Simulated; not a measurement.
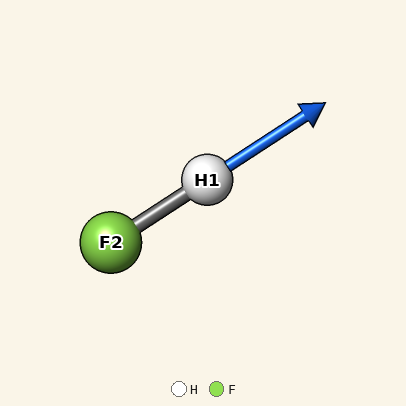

The arrows show one normal mode. Harmonic vibrations computed with RKS PBE0-D4/def2-TZVP at a stationary point of the same level.

Describe the motion.

Answer. Mostly F–H stretching.

Estimate its harmonic wavenumber.

Answer. 4153 cm⁻¹; it is mode 1 of 1 counted from the lowest.

Time and hardware: the PBE0-D4/def2-TZVP vibrational analysis behind this (2 atoms in its input) took 0.85 s (wall time) on 4 threads of Arm Neoverse V1. The host was shared with other jobs. The program was a development build.
